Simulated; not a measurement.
C$_{2}$H$_{9}$NSi$_{2}$

```yaml
atoms:
  - { symbol: C, position_ang: [-2.3330, -0.3537, -0.8647] }
  - { symbol: Si, position_ang: [-0.6292, -1.0711, -0.4519] }
  - { symbol: Si, position_ang: [0.5614, 0.2208, 1.0976] }
  - { symbol: C, position_ang: [1.8339, 1.4058, 0.4142] }
  - { symbol: N, position_ang: [2.3263, 0.1908, 1.1022] }
  - { symbol: H, position_ang: [-2.8465, -0.9862, -1.6067] }
  - { symbol: H, position_ang: [-2.9681, -0.3016, 0.0341] }
  - { symbol: H, position_ang: [-2.2441, 0.6621, -1.2809] }
  - { symbol: H, position_ang: [0.2232, -1.1351, -1.6805] }
  - { symbol: H, position_ang: [-0.7851, -2.4676, 0.0619] }
  - { symbol: H, position_ang: [-0.0519, 0.4429, 2.4355] }
  - { symbol: H, position_ang: [1.9496, 1.4657, -0.6791] }
  - { symbol: H, position_ang: [2.0808, 2.3521, 0.9160] }
  - { symbol: H, position_ang: [2.8695, -0.4538, 0.5307] }
```

Level of theory: RKS B3LYP/def2-SVP.

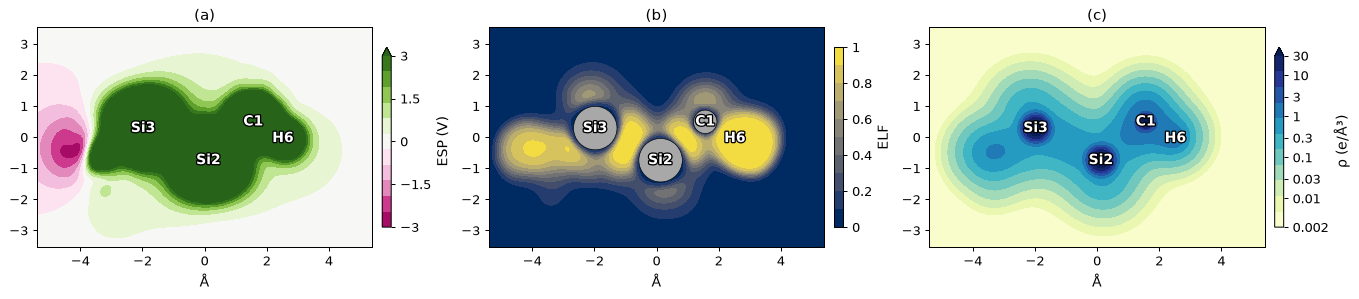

Figure 1. (a) electrostatic potential; (b) electron localisation function; (c) electron density on the plane of atoms Si2, C1 and H6. Grey discs cover the atomic cores in the ELF map.

### Interpret the plot.

- The plane passes through C, Si and H nuclei.
- C–Si (1.89 Å): ρ is about 0.92 e/Å³ halfway; the ELF peaks at about 0.95 between the atoms (a shared electron pair).
- Si–Si (2.34 Å): the density is about 0.65 e/Å³ at the midpoint; the ELF peaks at about 1 between the atoms, as expected for a covalent bond.
- C–H (1.10 Å): the density is about 1.9 e/Å³ at the midpoint; the ELF climbs to about 1 towards the hydrogen, as it does in any bond to H; an ordinary covalent bond to hydrogen.
- The ELF also peaks beside N5, away from the bonds: lone-pair regions.
- In this plane, outside the dense part of the molecule, the potential is most negative (−2.6 V) near N5, which lies off the plane.

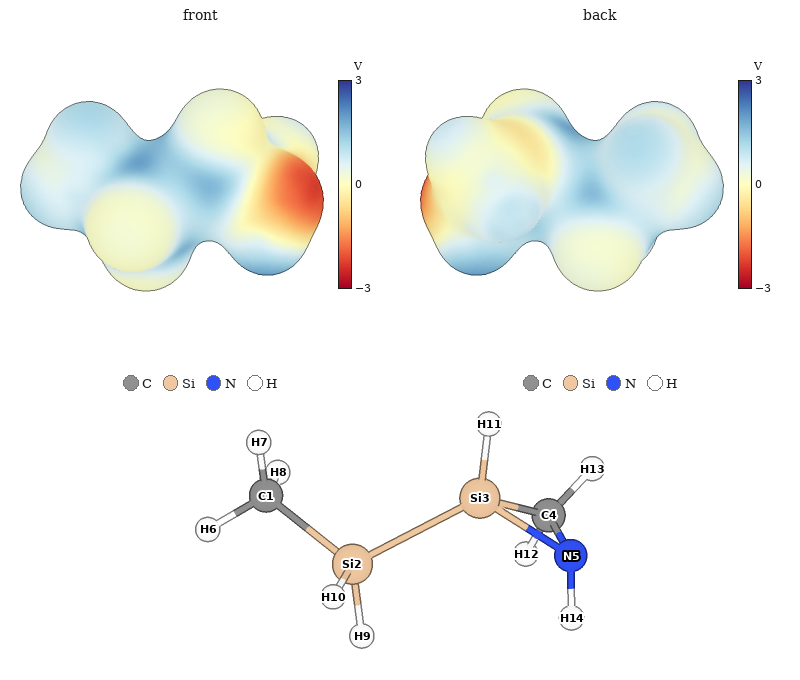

Figure 2. The molecular electrostatic potential painted on the density surface at 0.004 e/bohr³, seen from the front and from behind; the colour scale runs from red (negative) to blue (positive). The bare structure is drawn below in the same view.

### Where is the surface potential most negative and most positive?

The most negative region (about −2.2 V) lies over N5, the most positive (about +1.8 V) over Si2, Si3 and H14. N5 is a likely acceptor of a hydrogen bond.

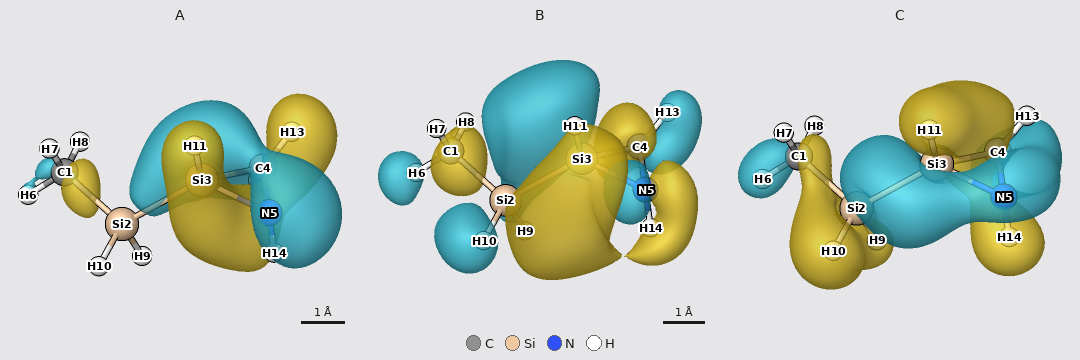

Figure 3. Three frontier orbitals at ±0.06 Å⁻³ᐟ² (yellow and cyan are the two phases), in no order.

### Which picture is the HOMO−1, the HOMO and the LUMO?

C is the HOMO−1 (−7.48 eV). Its weight (Hirshfeld) is mainly on Si3 (about 25 %), C4 (about 20 %), Si2 (about 15 %) and N5 (about 15 %). A is the HOMO (−6.15 eV). Its weight (Hirshfeld) is mainly on N5 (about 50 %), Si3 (about 20 %) and C4 (about 15 %). B is the LUMO (−0.48 eV). Its weight (Hirshfeld) is mainly on Si3 (about 35 %), Si2 (about 20 %), N5 (about 10 %) and C4 (about 10 %).

### What is the HOMO–LUMO gap?

5.67 eV between the orbital energies.

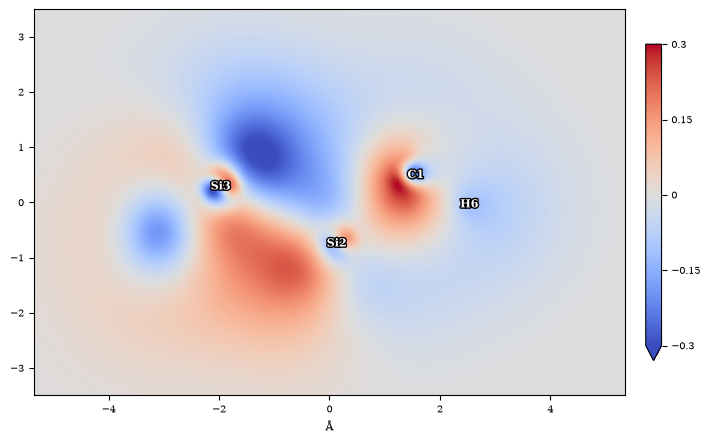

Figure 4. The LUMO on the plane of atoms Si2, C1 and H6 (values in Å⁻³ᐟ²; the overall sign is arbitrary).

### Where does this orbital lie, and at what energy?

It lies mainly on Si3 (about 35 %), Si2 (about 20 %), N5 (about 10 %) and C4 (about 10 %). Its energy is −0.48 eV.

The B3LYP/def2-SVP relaxation behind this (14 atoms in its input) took 75 s (wall time) on 2 threads of Arm Neoverse V1, with a peak memory of 0.29 GiB. Launch command: `dft run input.yaml --threads 2 --pin off --max-ram 3072MiB --backend cpu --events-out ev --progress --plain --runs-dir out`. The host was shared, so the time is rough. The program was a development build.
